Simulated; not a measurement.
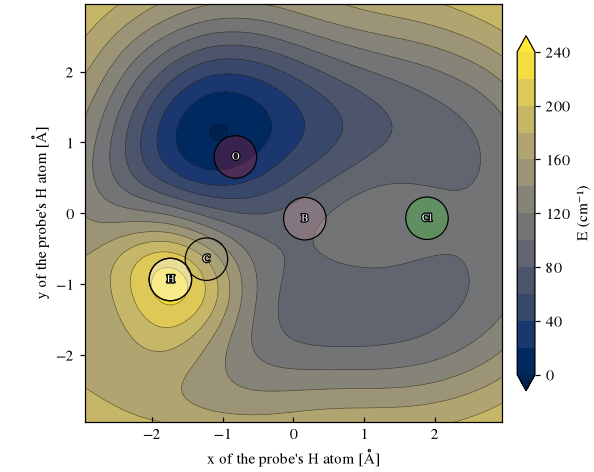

Energy landscape of CH₂BClO (SMILES ClB1CO1) with the probe H2. 
- The probe is moved over a plane parallel to the molecule's main plane, 3.01 Å above it.
- The first coordinate is: x of the probe's H atom; the second: y of the probe's H atom.
- Nothing is relaxed (molecule and probe rigid, the probe upright with H nearest the plane).
- The scan uses an 11 × 11 grid.
- Energies are in cm⁻¹, from the lowest grid point.
- All numbers below come from an electronic-structure code, RKS BHLYP-D4/def2-SVPD.

The picture shows filled contours, labelled circles for the molecule's atoms, projected on the plane, one colour for all values above the top of the scale. Between grid points the surface is interpolated. 

Describe this landscape.

Answer. The lowest grid point is at x of the probe's H atom = −1.18 Å, y of the probe's H atom = 1.18 Å. There is a further well near x of the probe's H atom = 0.59 Å, y of the probe's H atom = −1.18 Å (88 cm⁻¹ above the lowest at that grid point). The highest grid point, x of the probe's H atom = −1.77 Å, y of the probe's H atom = −1.18 Å, lies 225 cm⁻¹ above the lowest. On the interpolated surface the easiest way out of the lowest well to the well at about x of the probe's H atom = 0.62 Å, y of the probe's H atom = −1.37 Å passes a barrier of about 99.1 cm⁻¹. Fitted over the points near the minimum, the curvatures are about 0.013 and 0.019 eV/Å² along the soft and the stiff direction.

The values on the grid:

```
y of the probe's H atom ↓, x of the probe's H atom →  −2.95  −2.36  −1.77  −1.18  −0.59  0.00  0.59  1.18  1.77  2.36  2.95
                                                2.95    196    176    155    140    138   147   158   166   174   184   197
                                                2.36    175    141    105     81     81    97   114   127   137   149   168
                                                1.77    154    106     56     26     29    50    72    89   102   115   136
                                                1.18    136     82     29      0      9    34    56    75    87    97   114
                                                0.59    128     84     44     22     32    55    76    91    96    97   107
                                                0.00    139    127    116     92     79    87   102   111   107   102   108
                                               −0.59    160    185    205    169    118    98   102   106   101   100   109
                                               −1.18    166    193    225    192    126    93    88    89    91    98   114
                                               −1.77    165    177    190    162    120    99    95    96   101   113   132
                                               −2.36    177    170    165    149    134   130   131   131   135   145   163
                                               −2.95    199    187    179    170    166   168   171   172   175   181   192
```

The input of one point:

```yaml
crystal:
  periodic: [false, false, false]
  atoms:
    - { symbol: Cl, position_ang: [1.886799, -0.070266, 0.0] }
    - { symbol: B, position_ang: [0.161047, -0.076765, 0.0] }
    - { symbol: C, position_ang: [-1.228502, -0.648661, 0.0] }
    - { symbol: O, position_ang: [-0.819344, 0.795691, 0.0] }
    - { symbol: H, position_ang: [-1.737861, -0.935795, 0.913646] }
    - { symbol: H, position_ang: [-1.737861, -0.935795, -0.913646] }
    - { symbol: H, position_ang: [-1.18, 1.18, 3.01] }
    - { symbol: H, position_ang: [-1.18, 1.18, 3.762938] }
basis:
  gaussian: { orbitals: def2-SVPD }
hamiltonian:
  xc: { name: BHLYP }
  dispersion: d4
output:
  forces: true
```

Each point was launched as `dft run input.yaml --threads 1 --pin off --max-ram 2560MiB --backend cpu --events-out ev --progress --plain --runs-dir out`. Time for the 121 points that were run: 10 min on 1 thread of Arm Neoverse V2, on a shared host.
